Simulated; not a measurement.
# Run report: CH8N2OZr, geometry relaxation

The run: geometry relaxation of CH8N2OZr. Method and program: RKS BHLYP-D4/def2-SVP.

The input holds or restrains some coordinates. It belongs to a series of runs on one base structure; here: pulled along the bonds that form and break, towards end A. Figures and captions count atoms from 1; the log counts them from 0 in places.

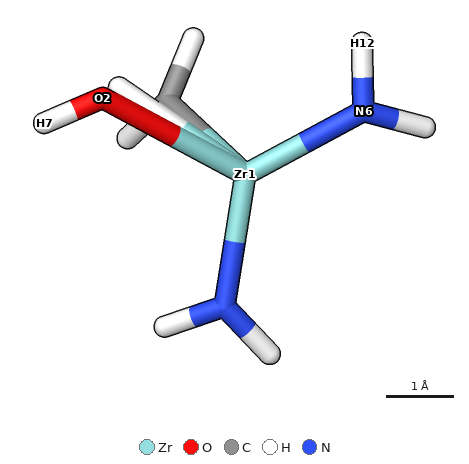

**Figure 1.** The starting structure (stick view, seen on its broad side; atoms are numbered from 1 in the order of the input). Sticks mark near contacts. Bond lengths as drawn: C–H 1.10 Å, C–Zr 2.15 Å, H–N 1.02 to 1.03 Å, H–O 0.96 Å, H–Zr 2.32 Å, N–Zr 2.03 Å and O–Zr 2.64 Å.

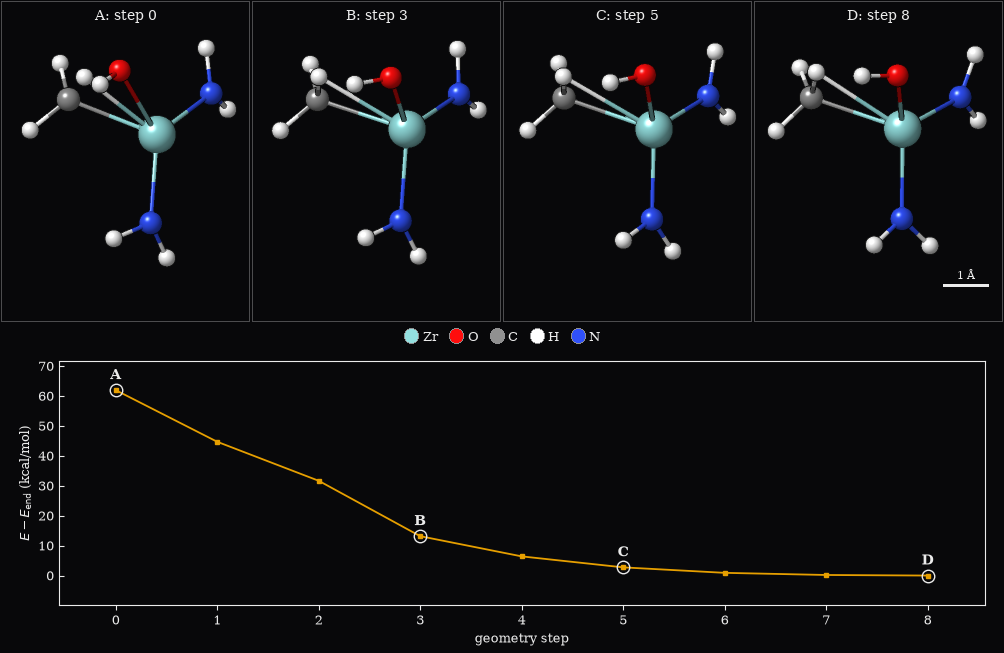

**Figure 2.** Frames of the restrained relaxation (ball-and-stick view, seen at a tilt) above the curves, on which the letters mark them (the first geometry is step 0 here and step 1 in the log).

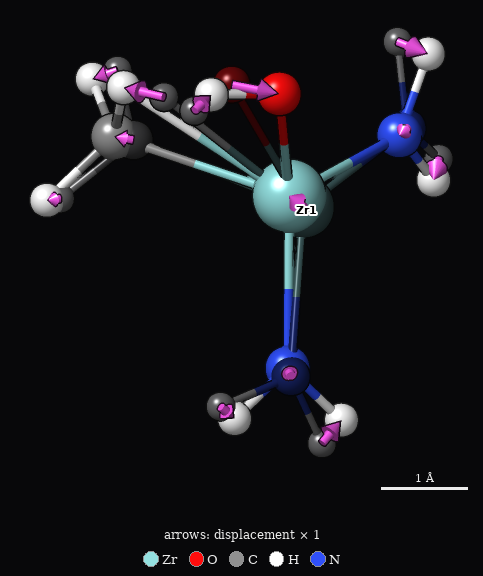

**Figure 3.** Start (faint) and end (solid) with the displacements as pink arrows, at true length (ball-and-stick view, seen at a tilt). The two geometries are laid on each other by the best rigid fit. Over 8 geometry steps the energy falls by 61.9 kcal/mol. Largest force component: 3.3 eV/Å at the start, 2.4 eV/Å at the end. O2 moves most after the best rigid fit: 0.58 Å. By element the largest moves are O 0.58 Å, H 0.57 Å, Zr 0.28 Å, C 0.24 Å, N 0.21 Å. Among the contacts that change: Zr1–O2 2.637 → 2.288 Å, C3–H4 1.396 → 1.090 Å, Zr1–H4 2.323 → 2.384 Å, Zr1–C3 2.147 → 2.195 Å. New bonds form: C3–H4 (1.40 → 1.09 Å). Among the angles that change: O2–Zr1–H4 29.3° → 58.7°, O2–Zr1–C3 65.5° → 85.8°, N5–Zr1–N6 127.9° → 111.3°. (Atoms are counted from 1 in the order of the input.)

The input and output of the run follow.

Input:
```yaml
crystal:
  periodic: [false, false, false]
  atoms:
    - { symbol: Zr, position_ang: [-0.0438, 0.5909, -0.219] }
    - { symbol: O, position_ang: [1.468, -1.2538, -1.3445] }
    - { symbol: C, position_ang: [0.1238, -1.2319, 0.9034] }
    - { symbol: H, position_ang: [0.9288, -1.5183, -0.2007] }
    - { symbol: "N", position_ang: [-1.8869, 0.6427, -1.0712] }
    - { symbol: "N", position_ang: [0.9036, 2.0757, 0.7951] }
    - { symbol: H, position_ang: [1.2074, -1.9246, -1.9846] }
    - { symbol: H, position_ang: [0.7093, -1.2412, 1.8376] }
    - { symbol: H, position_ang: [-0.7406, -1.9167, 0.9507] }
    - { symbol: H, position_ang: [-2.6325, 1.3283, -0.9299] }
    - { symbol: H, position_ang: [-2.3493, -0.2396, -1.3097] }
    - { symbol: H, position_ang: [1.8112, 1.8516, 1.2228] }
    - { symbol: H, position_ang: [0.501, 2.8367, 1.35] }
basis:
  gaussian: { orbitals: def2-SVP }
hamiltonian:
  xc: { name: BHLYP }
  dispersion: d4
relax:
  f_tol: 0.15
  max_steps: 25
  restrain:
    - { distance: [3, 1], at: 2.27, k: 30.0 }
    - { distance: [0, 1], at: 2.41, k: 30.0 }
    - { distance: [3, 2], at: 1.07, k: 30.0 }
```

Command:
```bash
dft run input.yaml --threads 4 --pin off --max-ram 5120MiB --backend cpu --events-out ev --progress --plain --runs-dir out
```

Output:
```
The last accepted step is kept in [file] (removed where the run ends without a failure and the disk answers)
Engine: dft, aarch64-unknown-linux-gnu
Functional definition: BHLYP
  parameter a = 0.5
  exchange = (1 - a)*b88_x + a*exact_x
  correlation = lyp_c
1420 factors; integrals over basis functions are off by at most 3.3e-4 eV
mean field evaluation 1: about -7446.3730 eV, gradient 9.0e1 eV
mean field evaluation 2: about -7394.9834 eV, gradient 1.7e2 eV
mean field evaluation 4: about -7463.6098 eV, gradient 7.2e0 eV
mean field evaluation 8: about -7463.8027 eV, gradient 7.4e-1 eV
mean field evaluation 16: about -7463.8057 eV, gradient 1.2e-3 eV
mean field -7463.80569442 eV, -274.2898001208 hartree, gradient 3.9e-5 eV, S^2 0.000000; 0 other end points of the search recorded, 0 dependent functions left out
the calculation of the forces begins
reference -7463.80594259 eV, -274.2898092408 hartree; 24, 24 occupied and 103, 103 virtual orbitals, 1420 factors
relax step   1: F+E_penalty+E_count = -7464.14187173 eV  Δ(F+E_penalty+E_count) = +0.000e0 eV  max|allowed force component| = 3.280e0 eV/Å  E_restraint = 16.72042018 eV  max|allowed force component, restraints' pulls added| = 3.418e1 eV/Å  Δτ_max = 0.0000 Å  (34 SCF iters, accepted)
  distance H 3 - O 1 = 1.2919 Å
  distance Zr 0 - O 1 = 2.6373 Å
  distance H 3 - C 2 = 1.3961 Å
these checks for a lower state are left out or cut short: starts, cluster_reference, orbital_swaps, neighbouring_geometries, increment
1420 factors; integrals over basis functions are off by at most 3.8e-4 eV
mean field -7464.56189002 eV, -274.3175897966 hartree, gradient 1.2e-5 eV, S^2 0.000000; 0 other end points of the search recorded, 0 dependent functions left out
[... from here on the field's lines of each further geometry are left out, up to the last ...]
relax step   2: F+E_penalty+E_count = -7464.88987098 eV  Δ(F+E_penalty+E_count) = -7.480e-1 eV  max|allowed force component| = 2.008e0 eV/Å  E_restraint = 6.78196040 eV  max|allowed force component, restraints' pulls added| = 2.171e1 eV/Å  Δτ_max = 0.1982 Å  (40 SCF iters, accepted)
relax step   3: F+E_penalty+E_count = -7465.45494632 eV  Δ(F+E_penalty+E_count) = -5.651e-1 eV  max|allowed force component| = 2.082e0 eV/Å  E_restraint = 1.40795651 eV  max|allowed force component, restraints' pulls added| = 6.499e0 eV/Å  Δτ_max = 0.1949 Å  (35 SCF iters, accepted)
relax step   4: F+E_penalty+E_count = -7466.25744804 eV  Δ(F+E_penalty+E_count) = -8.025e-1 eV  max|allowed force component| = 2.197e0 eV/Å  E_restraint = 0.05544149 eV  max|allowed force component, restraints' pulls added| = 1.261e0 eV/Å  Δτ_max = 0.1994 Å  (33 SCF iters, accepted)
relax step   5: F+E_penalty+E_count = -7466.55014240 eV  Δ(F+E_penalty+E_count) = -2.927e-1 eV  max|allowed force component| = 2.672e0 eV/Å  E_restraint = 0.09930811 eV  max|allowed force component, restraints' pulls added| = 1.091e0 eV/Å  Δτ_max = 0.1999 Å  (35 SCF iters, accepted)
relax step   6: F+E_penalty+E_count = -7466.70914453 eV  Δ(F+E_penalty+E_count) = -1.590e-1 eV  max|allowed force component| = 2.401e0 eV/Å  E_restraint = 0.16037252 eV  max|allowed force component, restraints' pulls added| = 5.421e-1 eV/Å  Δτ_max = 0.1506 Å  (34 SCF iters, accepted)
relax step   7: F+E_penalty+E_count = -7466.78857957 eV  Δ(F+E_penalty+E_count) = -7.944e-2 eV  max|allowed force component| = 2.297e0 eV/Å  E_restraint = 0.21809326 eV  max|allowed force component, restraints' pulls added| = 6.981e-1 eV/Å  Δτ_max = 0.1213 Å  (34 SCF iters, accepted)
relax step   8: F+E_penalty+E_count = -7466.81965538 eV  Δ(F+E_penalty+E_count) = -3.108e-2 eV  max|allowed force component| = 2.679e0 eV/Å  E_restraint = 0.23947609 eV  max|allowed force component, restraints' pulls added| = 3.588e-1 eV/Å  Δτ_max = 0.2000 Å  (33 SCF iters, accepted)
the calculation of the forces begins
reference -7466.49471213 eV, -274.3886196989 hartree; 24, 24 occupied and 103, 103 virtual orbitals, 1420 factors
relax step   9: F+E_penalty+E_count = -7466.82792715 eV  Δ(F+E_penalty+E_count) = -8.272e-3 eV  max|allowed force component| = 2.380e0 eV/Å  E_restraint = 0.23699939 eV  max|allowed force component, restraints' pulls added| = 1.199e-1 eV/Å  Δτ_max = 0.1106 Å  (33 SCF iters, accepted)
  distance H 3 - O 1 = 2.2927 Å
  distance Zr 0 - O 1 = 2.2880 Å
  distance H 3 - C 2 = 1.0900 Å
1420 factors; integrals over basis functions are off by at most 3.9e-4 eV
mean field evaluation 96: about -7466.4945 eV, gradient 4.7e-4 eV
mean field -7466.49445900 eV, -274.3886103967 hartree, gradient 2.9e-5 eV, S^2 0.000000; 1 other end points of the search recorded, 0 dependent functions left out
the calculation of the forces begins
reference -7466.49471213 eV, -274.3886196989 hartree; 24, 24 occupied and 103, 103 virtual orbitals, 1420 factors
Total energy: -7466.82818028 eV, -274.4008744272 hartree
Atom 0 at     0.072578     0.341411    -0.292798 Å, force     2.379685    -1.831580    -2.221517 eV/Å
Atom 1 at     1.533424    -0.786548    -1.645039 Å, force    -2.170594     2.237875     1.676331 eV/Å
Atom 2 at     0.105448    -1.454622     0.969311 Å, force    -0.350680     0.257995     0.397952 eV/Å
Atom 3 at     0.848922    -1.841088     0.272247 Å, force     0.192413    -0.542113     0.180304 eV/Å
Atom 4 at    -1.839140     0.665071    -0.870989 Å, force    -0.011262     0.019470    -0.017945 eV/Å
Atom 5 at     0.831979     1.952988     0.667125 Å, force    -0.017452    -0.080483    -0.014314 eV/Å
Atom 6 at     1.403175    -1.713557    -1.817376 Å, force     0.005178    -0.087581    -0.039580 eV/Å
Atom 7 at     0.515882    -1.450544     1.981425 Å, force    -0.005251     0.016049    -0.002726 eV/Å
Atom 8 at    -0.790317    -2.080714     0.934980 Å, force    -0.032885    -0.037709     0.009954 eV/Å
Atom 9 at    -2.334826     1.545414    -0.819768 Å, force    -0.008864     0.004564     0.009043 eV/Å
Atom 10 at    -2.460513    -0.014495    -1.290059 Å, force     0.014659     0.001487     0.007342 eV/Å
Atom 11 at     1.811988     2.113398     0.859797 Å, force     0.000025     0.016261     0.001115 eV/Å
Atom 12 at     0.301400     2.723086     1.051145 Å, force     0.005027     0.025766     0.014042 eV/Å
Dipole moment:    -0.541859     0.423538     0.176040 e Å
```

Trajectory as extended XYZ (Å, eV, eV/Å), 8 of the 9 frames kept, from step=1 to step=9:
```
13
Properties=species:S:1:pos:R:3:forces:R:3 step=1 energy=-7464.14187
Zr   -0.0438    0.5909   -0.2190    1.6027  -3.2805  -0.5760
O     1.4680   -1.2538   -1.3445   -0.7281   1.0676   0.1043
C     0.1238   -1.2319    0.9034   -0.0739   0.8382  -0.2409
H     0.9288   -1.5183   -0.2007   -0.5791   0.3950   0.4647
N    -1.8869    0.6427   -1.0712   -0.6806   0.2530   0.4823
N     0.9036    2.0757    0.7951   -0.0947   0.2690   0.7505
H     1.2074   -1.9246   -1.9846    0.0322   0.4235   0.1428
H     0.7093   -1.2412    1.8376   -0.2177  -0.0828  -0.1672
H    -0.7406   -1.9167    0.9507    0.2869   0.0972   0.0207
H    -2.6325    1.3283   -0.9299    0.3700  -0.2250  -0.2961
H    -2.3493   -0.2396   -1.3097    0.2856   0.3588   0.0828
H     1.8112    1.8516    1.2228   -0.4973   0.1301  -0.2872
H     0.5010    2.8367    1.3500    0.2940  -0.2442  -0.4807
13
Properties=species:S:1:pos:R:3:forces:R:3 step=2 energy=-7464.88987
Zr    0.0088    0.5184   -0.2539    1.5044  -1.4142  -2.0080
O     1.4920   -1.1630   -1.4652   -1.0909   1.8601   0.0816
C     0.1309   -1.2324    0.8952    0.2675  -0.8460   0.2507
H     0.8401   -1.5383   -0.0246   -0.9691   0.1333   1.5445
N    -1.8858    0.6420   -1.0624    0.1972  -0.0105   0.7581
N     0.8991    2.0686    0.7978   -0.3532  -0.6090   0.1906
H     1.2101   -1.9200   -1.9941   -0.0234   0.6361   0.1940
H     0.7064   -1.2416    1.8351   -0.2302  -0.0170  -0.1898
H    -0.7361   -1.9145    0.9504    0.2817   0.1991   0.0383
H    -2.6282    1.3279   -0.9329    0.3496  -0.1062  -0.1888
H    -2.3468   -0.2356   -1.3093    0.2230   0.2586   0.0035
H     1.8068    1.8536    1.2200   -0.2987   0.1386  -0.2367
H     0.5027    2.8347    1.3437    0.1421  -0.2228  -0.4380
13
Properties=species:S:1:pos:R:3:forces:R:3 step=3 energy=-7465.45495
Zr    0.0557    0.4851   -0.3168    1.5732  -1.0197  -2.0712
O     1.5124   -1.0529   -1.5961   -2.0234   1.3775   0.4133
C     0.1333   -1.2537    0.9074   -1.4947   0.3598   2.0822
H     0.7655   -1.5887    0.1482    1.3662  -1.1977  -1.2970
N    -1.8786    0.6397   -1.0491    0.4983  -0.1604   0.6872
N     0.8920    2.0530    0.7978   -0.3938  -0.9086  -0.1410
H     1.2080   -1.9066   -1.9875    0.3055   1.5115   0.6871
H     0.7021   -1.2425    1.8368   -0.1765   0.0335   0.2299
H    -0.7350   -1.9130    0.9544   -0.1012   0.0277   0.2194
H    -2.6206    1.3270   -0.9351    0.3830  -0.0572  -0.0947
H    -2.3419   -0.2319   -1.3101    0.2229   0.2233  -0.0259
H     1.8035    1.8551    1.2153   -0.2032   0.1013  -0.2276
H     0.5035    2.8293    1.3348    0.0437  -0.2910  -0.4618
13
Properties=species:S:1:pos:R:3:forces:R:3 step=4 energy=-7466.25745
Zr    0.1069    0.4555   -0.3865    1.4273  -1.2839  -1.5806
O     1.4780   -0.9109   -1.7319   -2.1972   1.4084   1.3262
C     0.1066   -1.2579    0.9511   -0.1782   0.1051   0.1790
H     0.7710   -1.7103    0.2375    0.5572  -0.6390  -0.4447
N    -1.8519    0.6285   -1.0143    0.3743  -0.1360   0.3207
N     0.8744    2.0019    0.7888   -0.1351  -0.5974  -0.2273
H     1.2182   -1.8299   -1.9486    0.2732   1.2607   0.3390
H     0.6743   -1.2325    1.8765   -0.2432   0.1208   0.4291
H    -0.7628   -1.9072    0.9918   -0.3253   0.0172   0.3541
H    -2.5860    1.3290   -0.9379    0.4278  -0.0431   0.0191
H    -2.3235   -0.2243   -1.3148    0.2271   0.1525  -0.0201
H     1.7984    1.8529    1.1950   -0.1399   0.0026  -0.2267
H     0.4963    2.8050    1.2933   -0.0679  -0.3679  -0.4681
13
Properties=species:S:1:pos:R:3:forces:R:3 step=6 energy=-7466.70914
Zr    0.0785    0.3871   -0.3261    2.4009  -1.6229  -2.2678
O     1.5354   -0.8231   -1.6478   -2.2634   1.9212   1.4448
C     0.1209   -1.3717    0.9504   -0.3259  -0.1050   0.4294
H     0.7521   -1.8781    0.2236    0.1684  -0.4176   0.0729
N    -1.8306    0.6584   -0.9432   -0.1446  -0.2074  -0.0489
N     0.8389    1.9456    0.7238    0.1465  -0.0184   0.1338
H     1.2624   -1.7133   -1.8897    0.1605   0.3848   0.0783
H     0.6791   -1.2965    1.8845   -0.0562  -0.0170   0.1451
H    -0.7935   -1.9497    1.0863   -0.1102  -0.0193   0.1684
H    -2.4812    1.4255   -0.8357    0.0999   0.0189   0.0140
H    -2.3319   -0.0963   -1.4062    0.0879   0.1512   0.0554
H     1.8008    1.9647    1.0526   -0.1457  -0.0003  -0.1106
H     0.3692    2.7472    1.1276   -0.0181  -0.0683  -0.1148
13
Properties=species:S:1:pos:R:3:forces:R:3 step=7 energy=-7466.78858
Zr    0.0733    0.3516   -0.2918    2.2970  -1.9696  -2.0916
O     1.5273   -0.7971   -1.6415   -2.1872   2.0318   1.5793
C     0.1053   -1.4363    0.9820   -0.3814   0.1317   0.4963
H     0.7776   -1.8640    0.2350    0.1019  -0.5605   0.2286
N    -1.8285    0.6639   -0.8922   -0.3706  -0.1304  -0.3552
N     0.8165    1.9170    0.7389    0.4756   0.6981   0.2115
H     1.3126   -1.6879   -1.9178    0.0621   0.1581   0.0430
H     0.6324   -1.3672    1.9424   -0.0646  -0.0220  -0.1307
H    -0.7932   -2.0574    1.0982    0.1518   0.1125  -0.0475
H    -2.4191    1.4841   -0.8017    0.1254  -0.1374   0.0345
H    -2.3470   -0.0258   -1.4398    0.1817   0.2761   0.2458
H     1.8067    2.0426    0.9737   -0.5437  -0.1342  -0.1046
H     0.3361    2.7764    1.0146    0.1520  -0.4542  -0.1094
13
Properties=species:S:1:pos:R:3:forces:R:3 step=8 energy=-7466.81966
Zr    0.0211    0.3265   -0.2932    2.6786  -1.6529  -2.2743
O     1.4662   -0.7799   -1.6790   -2.1523   1.9923   1.6860
C     0.1295   -1.4538    0.9751   -0.4375   0.0940   0.4552
H     0.8864   -1.8208    0.2805    0.1714  -0.4979   0.1794
N    -1.8595    0.7010   -0.9215   -0.1413   0.1278   0.1177
N     0.8104    1.9038    0.7063   -0.1035   0.0797  -0.0586
H     1.4157   -1.7278   -1.7868    0.0024   0.1325   0.0018
H     0.5677   -1.3730    1.9733   -0.0455  -0.0058   0.0012
H    -0.7209   -2.1436    0.9938    0.0400   0.0029   0.0102
H    -2.3281    1.6000   -0.8894    0.0101  -0.1379  -0.0283
H    -2.4952    0.0212   -1.3141   -0.0687   0.0054  -0.0568
H     1.7986    2.0409    0.8806   -0.0496  -0.0029   0.0165
H     0.3081    2.7053    1.0744    0.0958  -0.1371  -0.0500
13
Properties=species:S:1:pos:R:3:forces:R:3 step=9 energy=-7466.82793
Zr    0.0726    0.3414   -0.2928    2.3797  -1.8316  -2.2215
O     1.5334   -0.7865   -1.6450   -2.1706   2.2379   1.6763
C     0.1054   -1.4546    0.9693   -0.3507   0.2580   0.3980
H     0.8489   -1.8411    0.2722    0.1924  -0.5421   0.1803
N    -1.8391    0.6651   -0.8710   -0.0113   0.0195  -0.0179
N     0.8320    1.9530    0.6671   -0.0175  -0.0805  -0.0143
H     1.4032   -1.7136   -1.8174    0.0052  -0.0876  -0.0396
H     0.5159   -1.4505    1.9814   -0.0053   0.0160  -0.0027
H    -0.7903   -2.0807    0.9350   -0.0329  -0.0377   0.0100
H    -2.3348    1.5454   -0.8198   -0.0089   0.0046   0.0090
H    -2.4605   -0.0145   -1.2901    0.0147   0.0015   0.0073
H     1.8120    2.1134    0.8598    0.0000   0.0163   0.0011
H     0.3014    2.7231    1.0511    0.0050   0.0258   0.0140
```

Summary:

- outcome: converged under the restraints of the input
- total energy: −7466.8282 eV
- mean-field energy: −7466.4947 eV
- largest force (length of the vector) at the end, held atoms and coordinates included: 3.735 eV/Å
- hardware: 4 threads of Arm Neoverse N1, 16 GiB of memory available, shared host
- wall time: 44 s (CPU time 2.8 min)
- peak memory: 0.32 GiB
